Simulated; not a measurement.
**H5OSi3 (SMILES O1[SiH2][SiH][SiH2]1) (doublet): density, localisation and related maps**

The calculation's input:

```
basis:
  gaussian:
    orbitals: def2-TZVPD
crystal:
  periodic: [false, false, false]
  atoms:
    - {symbol: O, position_ang: [-0.108406, 1.684495, -0.374986]}
    - {symbol: Si, position_ang: [1.087595, 0.817576, 0.458275]}
    - {symbol: Si, position_ang: [1.042117, -0.773636, -1.274326]}
    - {symbol: Si, position_ang: [-0.431332, 0.959955, -1.874001]}
    - {symbol: H, position_ang: [2.333126, 1.625005, 0.632551]}
    - {symbol: H, position_ang: [0.594782, 0.404835, 1.804578]}
    - {symbol: H, position_ang: [2.242656, -1.165169, -2.080030]}
    - {symbol: H, position_ang: [-1.882477, 0.637061, -1.999188]}
    - {symbol: H, position_ang: [-0.039768, 1.847430, -3.010982]}
hamiltonian:
  xc: pbe0
output: {forces: true, orbitals: {seedname: orbitals}}
magnetization:
  spin_polarized: true
  initial_magnetization: 1
```

Run with:

```sh
dft run input.yaml --threads 2 --pin off --max-ram 4350MiB --events-out events.jsonl --progress --plain --runs-dir runs
```

Geometry: PBE0-D3(BJ)/def2-SVP.

Method: isolated molecule in a Gaussian basis; Kohn-Sham density functional theory, functional PBE0.

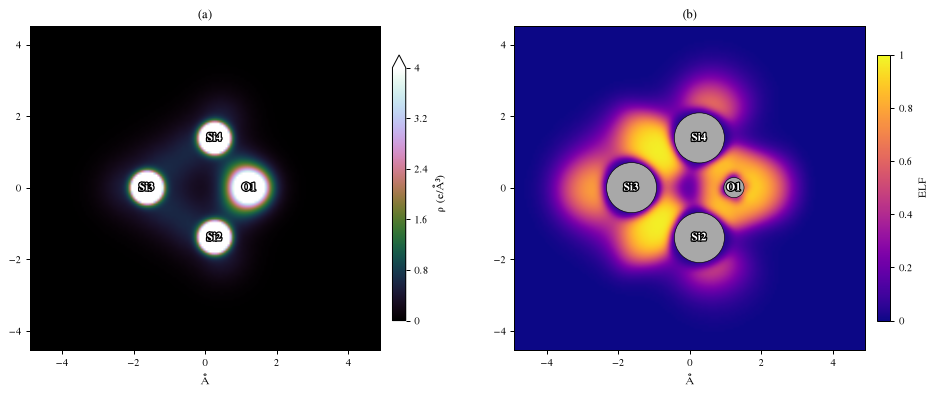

Figure 1. (a) total electron density; (b) ELF on the plane of atoms O1, Si2 and Si3. Grey discs cover the atomic cores in the ELF map.

**Describe what can be read from this map.**

Atoms in the plane: O and Si. Si–O (1.70 Å): ρ at the midpoint is about 1.1 e/Å³; the ELF peaks at about 0.85 between the atoms, as expected for a polar covalent bond. Si–Si (2.35 Å): the density is about 0.59 e/Å³ at the midpoint; the ELF peaks at about 0.95 between the atoms, as expected for a shared electron pair. The ELF also peaks beside O1, away from the bonds: non-bonding electrons, paired or unpaired.

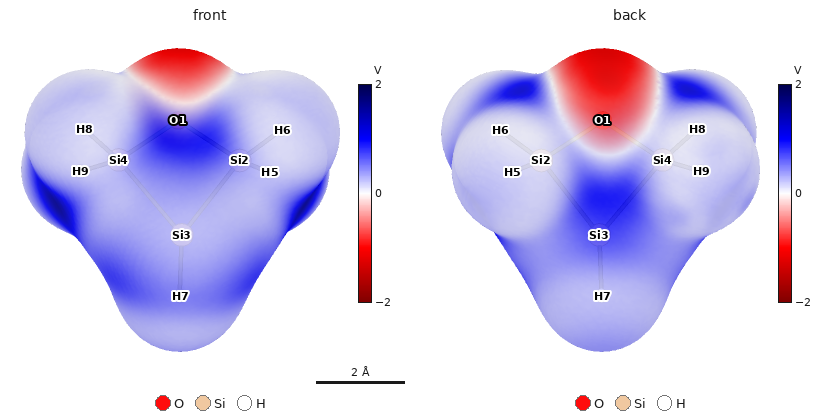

Figure 2. The molecular electrostatic potential painted on the density surface at 0.002 e/bohr³, seen from the front and from behind; red is negative and blue positive.

**Describe the electrostatic potential map.**

The most negative region (about −1.2 V, or −28 kcal/mol for a unit charge) lies over O1, the most positive (about +1.5 V, or +35 kcal/mol for a unit charge) over Si2 and Si4. O1 is a likely acceptor of a hydrogen bond.

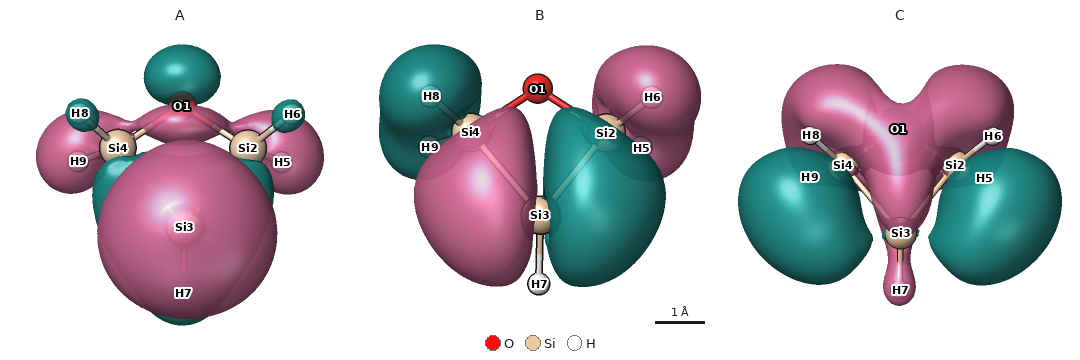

Figure 3. Three frontier orbitals at ±0.05 Å⁻³ᐟ² (teal and pink are the two phases), in no order.

**Order the three orbitals by energy and name them. All are α orbitals.**

B is the HOMO−1 (α) (−7.57 eV). It lies mainly on Si3 (about 40 %), Si2 (about 20 %) and Si4 (about 20 %). A is the HOMO (α) (−6.41 eV). It lies mainly on Si3 (about 70 %), Si2 (about 10 %) and Si4 (about 10 %). C is the LUMO (α) (−1.06 eV). Its weight (Hirshfeld) is mainly on Si2 (about 30 %), Si4 (about 30 %) and Si3 (about 15 %).

**What is the gap between the highest occupied and lowest empty α orbitals?**

5.35 eV between the orbital energies.

The run behind this (9 atoms in its input) took 6.6 s of wall time on 2 threads of Intel Xeon 6975P-C (Granite Rapids). The host was shared, and the program was a development build.
